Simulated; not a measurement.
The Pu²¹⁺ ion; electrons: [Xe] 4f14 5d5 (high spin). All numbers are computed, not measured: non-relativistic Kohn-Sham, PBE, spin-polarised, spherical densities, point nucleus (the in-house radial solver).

Wanted: the electron density ρ(r) on a logarithmic scale.

The density falls from 540000 electrons/bohr³ at the inner end (r = 0.00053 bohr) to 0.001 at r = 1.74 bohr, a common measure of the size of an atom or ion. At the nucleus d ln ρ/dr is −190 per bohr, near the cusp value −2Z = −188. The steps in the slope mark the shells; the radial density has its minima at 0.021, 0.082 and 0.22 bohr.

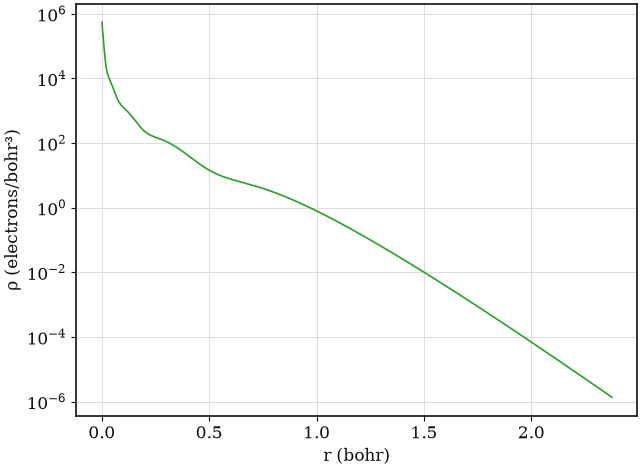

The run behind this took 0.22 s (wall time) on one thread (processor not recorded).
